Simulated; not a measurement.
## 2H-TaSeTe monolayer in a perpendicular field

Aim: how the 2H-TaSeTe monolayer screens a field along its normal, and what the field does to its bands. A positive field points along +c.

Program: an electronic-structure code. Level of theory: plane-wave DFT, PBE-D3(BJ), built-in PAW. Results are calculated unless marked as measured.

### 1. The structure

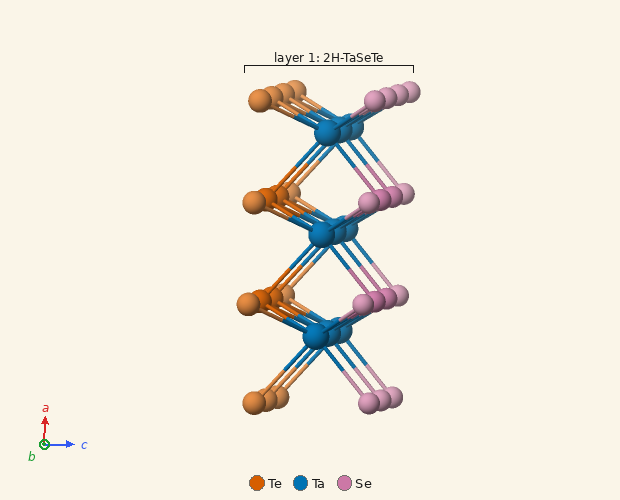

Start, viewed from the side, with the c axis across the page; tellurium orange, tantalum blue, selenium pink. 2×2×1 cells are drawn. Some periodic images of atoms are drawn too.

The cell holds 3 atoms: 1 Te, 1 Ta and 1 Se. Its edges and angles: a = 3.722 Å, b = 3.722 Å, c = 38.407 Å, α = 90.0°, β = 90.0°, γ = 120.0°. Vacuum lies along c.

### 2. Relaxation

The starting cell is a guess, so the in-plane lattice and the atoms are relaxed first, with the slab cut off from its images along the normal.

Input file input.yaml:

```yaml
crystal:
  lattice:
    - [3.72226, 0.0, 0.0]
    - [-1.86113, 3.2235717195, 0.0]
    - [0.0, 0.0, 38.4074418531]
  atoms:
    - { symbol: Te, position: [0.3333333333, 0.6666666667, 0.4517353711] }
    - { symbol: Ta, position: [0.0, 0.0, 0.5035900551], spin: 1.0 }
    - { symbol: Se, position: [0.3333333333, 0.6666666667, 0.5482646289] }
  periodic: [true, true, false]
magnetization:
  spin_polarized: true
kpoints:
  mp_grid: { grid: [12, 12, 1] }
hamiltonian:
  xc: pbe
  dispersion: d3bj
scf:
  occupations: { method: fermi_dirac, width: 0.05 }
  convergence: { dr2_threshold: 1.0e-09 }
relax:
  f_tol: 0.004
  max_steps: 90
  cell: {}
output:
  write_potential: true
  write_density: true
  volumetric_format: npy
```

On the command line:

```console
dft run input.yaml --threads 4 --pin off --max-ram 6144MiB --backend cpu --events-out ev --progress --plain --runs-dir out
```

Numbers of over 12 decimals in the logs are rounded to 6 here.

The program printed:

```text
Warning: relax.cell: scf.convergence.dr2_threshold = 1e-9 eV is looser than the 1.5966452377e-10 eV advised for a relaxation that steers and ends on the stress (1e-10 eV for each atom of the cell: 3, times the square of relax.cell.stress_2d_tol = 0.05 N/m over 13.7 Å (the atoms' height at the walk's start and 5 Å past either face), 3.648e-2 GPa, over a crystal's default 0.05). What an SCF threshold leaves in a stress goes as its square root, and in the free energy as the threshold itself, and one threshold admits the most on a small cell: [figures from the program's tests cut] Set scf.convergence.dr2_threshold to 1.5966452377e-10 eV or tighter. [rest of the remark cut]
Engine: dft, x86_64-unknown-linux-gnu
Pseudopotentials: kind: paw
Pseudopotential: Te, paw, valence charge 16, recommended cutoff 420 eV (normal), Te.paw
Pseudopotential: Ta, paw, valence charge 13, recommended cutoff 420 eV (normal), Ta.paw
Pseudopotential: Se, paw, valence charge 16, recommended cutoff 420 eV (normal), Se.paw
Functional definition: PBE
  parameter kappa = 0.804
  parameter beta = 0.066725
  exchange = pbe_x(kappa = kappa, mu = beta*pi^2/3)
  correlation = pbe_c(beta = beta)
Crystal: 3 atoms, lattice volume = 460.850 Å³
Basis set: ecut = 420 eV, 9033 PW (Γ), exchange–correlation on 50×50×540 points (8 copies of the dense FFT grid, shifted against one another)
Bands: 28, of which v1, the nominal top of the filled ones, is band 23 counted from 1 (22 counted from 0)
Symmetry: 6 space group operations
Space group: P3m1 (ITA 156), of the structure as read, at distance tolerance 7.7e-5 Å
Magnetic group: BNS 156.49 (UNI 1279), of the structure as read, at distance tolerance 7.7e-5 Å
k-points: 19 of 144 (time reversal used)
Non-local potential: Te, projectors of the file, l = 0: 2, l = 1: 2, l = 2: 2, l = 3: 2
Non-local potential: Ta, projectors of the file, l = 0: 3, l = 1: 2, l = 2: 2, l = 3: 1
Non-local potential: Se, projectors of the file, l = 0: 2, l = 1: 2, l = 2: 3, l = 3: 1
PAW form: soft (Blöchl's): semilocal exchange-correlation on the pseudo side does not see the compensation charge
PAW one-centre angular grid: Te, 590 points (default); XC on 64 Gauss nodes
PAW one-centre angular grid: Ta, 590 points (default); XC on 64 Gauss nodes
PAW one-centre angular grid: Se, 590 points (default); XC on 64 Gauss nodes
Initial density: superposition of atomic densities (neutral atoms: chi_scale 0, normalization atom)
Starting moments: Σ|m| = 1 μB on 1 of 3 sites
Initial wavefunctions: pseudopotential atomic-orbital guess
Functional: x = pbe(κ = 0.804, μ = 0.219515), c = pbe(β = 0.066725)
iter 1 solved again at ethr=3.10e-3 eV; its pass at ethr=3.10e-3 eV (dr2=1.39e0 eV) is discarded
SCF iter   1: F=—  HF=-22383.831299 eV  |F-HF|=—  |Δ(HF+E_count)|=         —  Δρ=7.55e-3 (↑7.55e-3 ↓6.45e-3)  dr2=1.40e0  dr2_m=2.09e-2  M=0.727 μB ∫|m|=0.860 μB  β_m=0.30  ethr=3.10e-3  ⟨swp⟩=1.8  Hψ=8785  notcnv=0
Mixer restart at iter 1: flushing history
preconditioner: auto → LDOS  [metal: Δε(μ)=0.078 eV  Ē_g=7.647 eV  σ=0.050 eV  W_gap=0.37  n_scr=22 (ndim 8)  ℏωp=7.1 eV  f_vac=0.793  D(μ)=1.60/eV (n_scr^D=8)]
spin=Collinear: LDOS preconditioning applied to the charge; magnetization (m = ρ↑ − ρ↓) channel mixes plain (no charge-response kernel on spin).
SCF iter   2: F=—  HF=-22383.593781 eV  |F-HF|=—  |Δ(HF+E_count)|=   2.38e-1  Δρ=5.17e-3 (↑5.17e-3 ↓4.47e-3)  dr2=4.99e-1  dr2_m=1.11e-2  M=0.728 μB ∫|m|=0.852 μB  β_m=0.51  ethr=3.10e-3  ⟨swp⟩=2.8  Hψ=1615  notcnv=0
SCF iter   3: F=—  HF=-22383.504836 eV  |F-HF|=—  |Δ(HF+E_count)|=   8.89e-2  Δρ=1.58e-3 (↑1.49e-3 ↓1.58e-3)  dr2=2.85e-2  dr2_m=1.33e-3  M=0.715 μB ∫|m|=0.810 μB  β_m=0.58  ethr=1.11e-3  ⟨swp⟩=4.2  Hψ=2073  notcnv=0  defer=1
SCF iter   4: F=—  HF=-22383.512043 eV  |F-HF|=—  |Δ(HF+E_count)|=         —  Δρ=6.88e-4 (↑6.88e-4 ↓5.65e-4)  dr2=2.32e-3  dr2_m=1.00e-3  M=0.668 μB ∫|m|=0.733 μB  β_m=0.58  ethr=6.32e-5  ⟨swp⟩=3.1  Hψ=2262  notcnv=0  defer=30
SCF iter   5: F=—  HF=-22383.513367 eV  |F-HF|=—  |Δ(HF+E_count)|=   1.32e-3  Δρ=3.00e-4 (↑2.93e-4 ↓3.00e-4)  dr2=1.89e-4  dr2_m=2.79e-4  M=0.662 μB ∫|m|=0.716 μB  β_m=0.79  ethr=5.16e-6  ⟨swp⟩=3.2  Hψ=1963  notcnv=0  defer=30
SCF iter   6: F=—  HF=-22383.513906 eV  |F-HF|=—  |Δ(HF+E_count)|=   5.39e-4  Δρ=1.27e-4 (↑1.27e-4 ↓1.08e-4)  dr2=3.77e-5  dr2_m=5.41e-5  M=0.647 μB ∫|m|=0.691 μB  β_m=0.81  ethr=4.21e-7  ⟨swp⟩=3.4  Hψ=2380  notcnv=0  defer=30
SCF iter   7: F=—  HF=-22383.513955 eV  |F-HF|=—  |Δ(HF+E_count)|=   4.95e-5  Δρ=7.02e-5 (↑5.69e-5 ↓7.02e-5)  dr2=8.22e-6  dr2_m=1.64e-5  M=0.638 μB ∫|m|=0.677 μB  β_m=0.90  ethr=8.38e-8  ⟨swp⟩=2.9  Hψ=2249  notcnv=0  defer=31
SCF iter   8: F=—  HF=-22383.514002 eV  |F-HF|=—  |Δ(HF+E_count)|=   4.64e-5  Δρ=2.96e-5 (↑2.96e-5 ↓2.90e-5)  dr2=4.02e-6  dr2_m=2.96e-6  M=0.625 μB ∫|m|=0.661 μB  β_m=0.95  ethr=1.83e-8  ⟨swp⟩=4.0  Hψ=2399  notcnv=0  defer=31
SCF iter   9: F=—  HF=-22383.514016 eV  |F-HF|=—  |Δ(HF+E_count)|=   1.38e-5  Δρ=1.27e-5 (↑1.26e-5 ↓1.27e-5)  dr2=1.53e-6  dr2_m=4.67e-7  M=0.616 μB ∫|m|=0.651 μB  β_m=0.96  ethr=8.94e-9  ⟨swp⟩=3.4  Hψ=2306  notcnv=0  defer=31
SCF iter  10: F=—  HF=-22383.514018 eV  |F-HF|=—  |Δ(HF+E_count)|=   2.60e-6  Δρ=5.92e-6 (↑4.86e-6 ↓5.92e-6)  dr2=1.87e-7  dr2_m=9.85e-8  M=0.613 μB ∫|m|=0.648 μB  β_m=0.93  ethr=3.40e-9  ⟨swp⟩=3.4  Hψ=2552  notcnv=0  defer=31
SCF iter  11: F=—  HF=-22383.514019 eV  |F-HF|=—  |Δ(HF+E_count)|=   6.36e-7  Δρ=1.72e-6 (↑1.72e-6 ↓1.67e-6)  dr2=4.90e-8  dr2_m=8.00e-9  M=0.611 μB ∫|m|=0.646 μB  β_m=0.84  ethr=4.16e-10  ⟨swp⟩=3.8  Hψ=2402  notcnv=0  defer=31
SCF iter  12: F=—  HF=-22383.514019 eV  |F-HF|=—  |Δ(HF+E_count)|=   9.46e-8  Δρ=6.34e-7 (↑5.50e-7 ↓6.34e-7)  dr2=4.29e-9  dr2_m=1.19e-9  M=0.610 μB ∫|m|=0.645 μB  β_m=0.89  ethr=1.09e-10  ⟨swp⟩=3.0  Hψ=2257  notcnv=0  defer=31
SCF iter  13: F=-22383.514019 eV  HF=-22383.514019 eV  |F-HF|=1.94e-9  |Δ(HF+E_count)|=   1.62e-8  Δρ=1.64e-7 (↑1.64e-7 ↓1.27e-7)  dr2=1.98e-10  dr2_m=6.11e-11  M=0.610 μB ∫|m|=0.645 μB  ethr=2.22e-12  ⟨swp⟩=10.7  Hψ=9049  notcnv=0
SCF 1 converged in 13 iterations: F = -22383.514019 eV  dr2 = 1.98e-10
  greatest PAW one-centre occupation: 1.000 electrons in one spin orbital (limit 2), on the Se atom at site 2 (counted from 0), in its partial waves of l = 2
relax step   1: F+E_penalty+E_count = -22383.51401893 eV  Δ(F+E_penalty+E_count) = +0.000e0 eV  max|allowed force component| = 1.857e0 eV/Å  Δτ_max = 0.0000 Å  P = -7.092 N/m  Ω = 460.850 Å³  fix = [c, alpha, beta]  reactions: c +0.000 N/m  (13 SCF iters, accepted)
[...]
relax step   3: F+E_penalty+E_count = -22383.97669194 eV  Δ(F+E_penalty+E_count) = -1.266e-1 eV  max|allowed force component| = 1.581e-1 eV/Å  Δτ_max = 0.0776 Å  P = -0.753 N/m  Ω = 424.311 Å³  energy of the carried Pulay correction = +1.031e-3 eV  fix = [c, alpha, beta]  reactions: c -0.000 N/m  (12 SCF iters, accepted)
[...]
relax step   4: F+E_penalty+E_count = -22383.98108199 eV  Δ(F+E_penalty+E_count) = -4.390e-3 eV  max|allowed force component| = 2.322e-2 eV/Å  Δτ_max = 0.0118 Å  P = +0.146 N/m  Ω = 417.741 Å³  energy of the carried Pulay correction = +1.226e-3 eV  fix = [c, alpha, beta]  reactions: c +0.000 N/m  (11 SCF iters, accepted)
[...]
relax step   5: F+E_penalty+E_count = -22383.98115843 eV  Δ(F+E_penalty+E_count) = -7.644e-5 eV  max|allowed force component| = 5.464e-3 eV/Å  Δτ_max = 0.0006 Å  P = -0.012 N/m  Ω = 418.602 Å³  energy of the carried Pulay correction = +1.200e-3 eV  fix = [c, alpha, beta]  reactions: c -0.000 N/m  (9 SCF iters, accepted)
[...]
relax step   6: F+E_penalty+E_count = -22383.98116062 eV  Δ(F+E_penalty+E_count) = -2.189e-6 eV  max|allowed force component| = 1.524e-3 eV/Å  Δτ_max = 0.0004 Å  P = +0.002 N/m  Ω = 418.586 Å³  energy of the carried Pulay correction = +1.200e-3 eV  fix = [c, alpha, beta]  reactions: c +0.000 N/m  (5 SCF iters, accepted)
Basis set: ecut = 420 eV, 8091 PW (Γ), exchange–correlation on 48×48×540 points (8 copies of the dense FFT grid, shifted against one another)
Initial wavefunctions: pseudopotential atomic-orbital guess (no wavefunctions were taken with the density)
iter 1 solved again at ethr=2.00e-7 eV; its pass at ethr=3.10e-3 eV (dr2=8.99e-5 eV) is discarded
SCF iter   1: F=—  HF=-22383.980131 eV  |F-HF|=—  |Δ(HF+E_count)|=         —  Δρ=1.89e-5 (↑1.89e-5 ↓1.89e-5)  dr2=7.49e-7  dr2_m=2.87e-11  M=-0.000 μB ∫|m|=0.000 μB  β_m=0.65  ethr=2.00e-7  ⟨swp⟩=7.0  Hψ=12420  notcnv=0
spin=Collinear: LDOS preconditioning applied to the charge; magnetization (m = ρ↑ − ρ↓) channel mixes plain (no charge-response kernel on spin).
SCF iter   2: F=—  HF=-22383.980151 eV  |F-HF|=—  |Δ(HF+E_count)|=   1.95e-5  Δρ=6.60e-6 (↑6.60e-6 ↓6.60e-6)  dr2=1.42e-7  dr2_m=2.45e-11  M=-0.000 μB ∫|m|=0.000 μB  β_m=0.52  ethr=1.67e-9  ⟨swp⟩=3.7  Hψ=2547  notcnv=0
SCF iter   3: F=—  HF=-22383.980151 eV  |F-HF|=—  |Δ(HF+E_count)|=   1.71e-7  Δρ=2.48e-6 (↑2.48e-6 ↓2.48e-6)  dr2=1.44e-8  dr2_m=2.13e-11  M=-0.000 μB ∫|m|=0.000 μB  β_m=0.60  ethr=3.14e-10  ⟨swp⟩=3.2  Hψ=2368  notcnv=0
SCF iter   4: F=—  HF=-22383.980151 eV  |F-HF|=—  |Δ(HF+E_count)|=   4.68e-8  Δρ=3.46e-7 (↑3.46e-7 ↓3.42e-7)  dr2=6.61e-10  dr2_m=1.41e-11  M=-0.000 μB ∫|m|=0.000 μB  β_m=0.67  ethr=3.19e-11  ⟨swp⟩=2.9  Hψ=2127  notcnv=0
SCF iter   5: F=-22383.980151 eV  HF=-22383.980151 eV  |F-HF|=1.57e-9  |Δ(HF+E_count)|=   3.79e-9  Δρ=9.20e-8 (↑9.20e-8 ↓8.18e-8)  dr2=9.19e-11  dr2_m=6.74e-12  M=-0.000 μB ∫|m|=0.000 μB  ethr=1.47e-12  ⟨swp⟩=12.9  Hψ=8544  notcnv=0
the starting moments were not kept: the SCF closed with an absolute magnetisation of 7.6e-5 μB, where they sum to 1 μB in size (1 site). That is at most 0.1 of that sum. Measured as dr2_m measures the in/out step, that magnetisation stands 6.8e-10 eV from none, at or under the dr2_threshold of 1.0e-9 eV: it is no larger than a step whose dr2_m would equal this threshold.
SCF 7 converged in 5 iterations: F = -22383.980151 eV  dr2 = 9.19e-11
relax step   7: F+E_penalty+E_count = -22383.98015104 eV  Δ(F+E_penalty+E_count) = +1.010e-3 eV  max|allowed force component| = 1.822e-3 eV/Å  Δτ_max = 0.0000 Å  P = -0.005 N/m  Ω = 418.586 Å³  fix = [c, alpha, beta]  reactions: c -0.000 N/m  stress off target by 5.39e-3 N/m on what of the cell is left free  SCF on the basis re-selected at this cell (its energy is not comparable with the rows above)  (5 SCF iters)
basis re-selected at this cell: Δ(F+E_penalty+E_count) = +1.010e-3 eV, ΔP = -0.007 N/m vs the last step (what re-selecting the basis moved, of the pressure what is left beyond the Pulay correction that the steps carried, after the strain that the cell walked since its last selection, with what the two solves' SCF thresholds leave and, on support functions, any second-order correction that the steps lacked; it is no measure of the basis error at this ecutwfc). The dense FFT grid was sized anew with the basis: this SCF ran on 24×24×270 points, the steps before it on 25×25×270, so part of this shift can come from that change (see relax.cell in the input reference). [rest of the remark cut]
WARN: The output density's exchange-correlation potential varies sharply where the density is thin. Do not read a vacuum level from v_tot or v_xc, or from such a field of the output density. On a cell that repeats whose density bears no net charge and no dipole along the vacuum's axis use v_es (v_loc + v_h of the components); under efield.dipole_correction with no amplitude use v_es + v_field, which holds any externa [...]
SCF converged after 5 iterations
Magnetization: -0.0001 μB (22.5000 up, 22.5000 down)
Absolute magnetization: 0.0001 μB (∫|ρ↑−ρ↓|, with the PAW one-centre terms)
Spin contamination: 0.0000 ħ² per cell (⟨S²⟩ above its minimum at these occupations)
Per-site moments (μB) at R_I (Å): [(-2.42421185170011e-6, 1.155866), (-3.471744709126126e-5, 1.070869), (-3.581621544411405e-6, 1.070869)]
Free energy (F): -22383.980151 eV
Harris-Foulkes:  -22383.980151 eV  (|F-HF|=1.57e-9)
Internal energy: -22383.954872 eV  (E = F + TS)
E sigma→0 (E₀):  -22383.967512 eV
Entropy (-TS):   -0.025279 eV (-8.426 meV/atom)
Fermi energy:    -4.982326 eV
--- Per-component energies (eV) ---
  E_band       = -1487.223348
  E_kinetic    = 665.953999
  E_local      = -135381.047721  (includes V_loc(G=0)·N_el)
  E_nonlocal   = -891.625485
  E_hartree    = 67400.422455
  E_xc         = -447.403775
  E_vxc        = -406.950331  (∫ρ·V_xc dr)
  E_paw        = -14970.474630  (= ΣΔE_a)
  E_vpaw       = -274.396983  (= ΣTr[D̂ρ^β])
  E_aug_tail   = -0.000599  (compensation charges beyond the density's cutoff)
  E_ewald      = 61241.240044
  E_disp       = -1.019160  (pairwise vdW)
  E_smearing   = -0.025279  (= −TS)
  E_closure    = 0.000000  (closes the sum)
  Σ components = -22383.980151   (vs F -22383.980151, Δ=0.00e0)
--- Forces (eV/Å), atoms counted from 1 ---
  atom   1  Te     0.00000000     0.00000000    -0.00182201
  atom   2  Ta    -0.00000000     0.00000000     0.00099104
  atom   3  Se     0.00000000     0.00000000     0.00083146
  max |Σ_I F_I| component: 4.95e-7 eV/Å
--- 2D stress c σ (N/m, compression-positive) ---
       -0.005390       0.000000      -0.000000
        0.000000      -0.005390       0.000000
       -0.000000       0.000000      -0.000000
  P = ½ c Tr σ = -0.0054 N/m
--- Band table (eV; the first three rows and the last of 38) ---
  k-point 0 ↑: bands = [... 19 lower, -6.8673, -5.3930, -5.3930, -4.4356, -1.9207, -1.9207, -1.4921, -1.4921, ... 1 higher]
  k-point 1 ↑: bands = [... 19 lower, -6.8106, -5.5937, -5.5077, -4.4852, -2.1183, -1.9255, -1.8531, -1.5242, ... 1 higher]
  k-point 2 ↑: bands = [... 19 lower, -6.9855, -6.0366, -5.7102, -4.7214, -2.5671, -2.1093, -2.0338, -1.2513, ... 1 higher]
  k-point 18 ↓: bands = [... 19 lower, -8.2221, -7.9028, -6.6355, -4.4844, -3.1090, -1.8914, -1.2353, -0.0050, ... 1 higher]
  the weakly bound empty levels are not read free of the cell's end (no_gap_told)
--- Relaxed structure (6 steps of the walk, 6 accepted, 1 SCFs on fresh bases) ---
  F+E_penalty+E_count = -22383.98015104 eV   max|allowed force component| = 1.822e-3 eV/Å   (the final SCF, on the basis selected at the relaxed cell)
  cell:  # Å, volume = 418.5858 Å³
    - [3.547474, -1.2936743073770665e-17, 0]
    - [-1.773737, 3.072203, 0]
    - [0, 0, 38.4074418531]
  atoms:
    - { symbol: Te, position: [0.333333, 0.666667, 0.454159] }
    - { symbol: Ta, position: [0, -3.700743415524895e-17, 0.503949] }
    - { symbol: Se, position: [0.333333, 0.666667, 0.545482] }
```

The job ended after 62 s (4 threads of Intel Xeon Platinum 8559C (Emerald Rapids), shared host; peak memory 1.1 GiB; 4 min of CPU time).

Relaxation path:

```tsv
step	energy less that of the first step (eV)	largest force component (eV/Å)	volume (Å³)
1	0.0000	1.8568	460.85
2	-0.3360	0.5777	451.17
3	-0.4627	0.1581	424.31
4	-0.4671	0.0232	417.74
5	-0.4671	0.0055	418.60
6	-0.4671	0.0015	418.59
7*	-0.4661	0.0018	418.59
```

Relaxation steps marked * repeat the geometry before them on a plane-wave basis chosen anew for their cell, so energy and pressure can jump there.

Forces are held to the 6 operations that the run works with; a distortion that breaks them can't arise in this run.

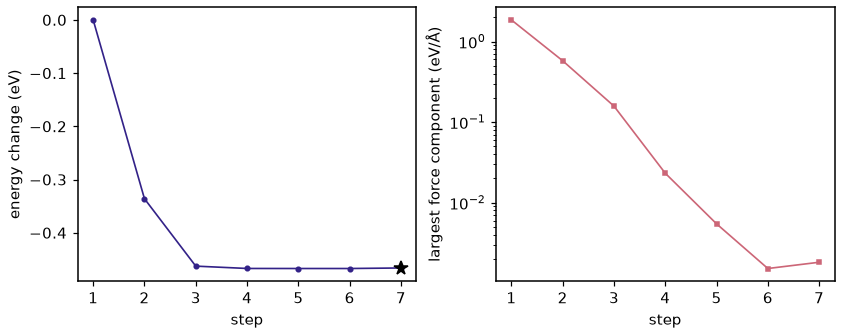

Energy and largest force along the relaxation. Stars mark steps on a basis chosen anew.

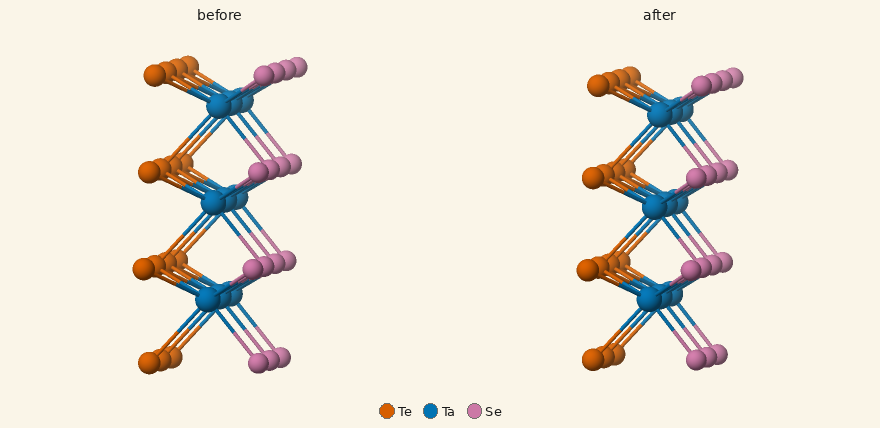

The structure before and after the relaxation, drawn at the same scale.

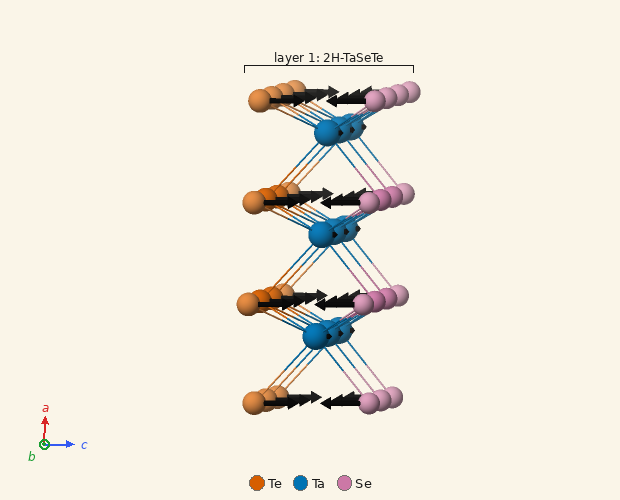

Displacements in the relaxation, exaggerated, measured against the changing cell; the longest in the cell stands for 0.11 Å. 2×2×1 cells are drawn. Some periodic images of atoms are drawn too.

```tsv
cell as run	before	after	change
a (Å)	3.722	3.547	-4.7 %
b (Å)	3.722	3.547	-4.7 %
```

The atoms that moved most (Å, along periodic axes as changes of fractional coordinates times the final cell, across vacuum about the mean position):

```tsv
atom	dx	dy	dz	length
Se3	0.000	0.000	-0.107	0.107
Te1	0.000	0.000	0.093	0.093
Ta2	0.000	0.000	0.014	0.014
```

Final coordinates:

```
Te Ta Se
1.0
     3.54747    0.00000    0.00000
    -1.77374    3.07220    0.00000
     0.00000    0.00000   38.40744
Te Ta Se
1 1 1
Direct
  0.33333 0.66667 0.45416
  0.00000 0.00000 0.50395
  0.33333 0.66667 0.54548
```

This step gave:

```
energy at zero smearing : -22383.9675 eV
```

The lattice constant a goes from 3.722 to 3.547 Å.

[end of part 1 of 3]

[Logs are printed without paths, hosts, clocks, repeated set-up lines and the standing remarks that a program may print on its own settings, such as how far it seeks lower states.]

[Hosts, paths, dates, database ids (printed as entryN), source tags and the programs' standing remarks are cut or masked in the printed files.]

[Maps of the electrostatic potential energy from the program leave out the sawtooth potential of an applied field or a dipole correction, so their vacuum need not be flat; planar profiles and work functions include it.]
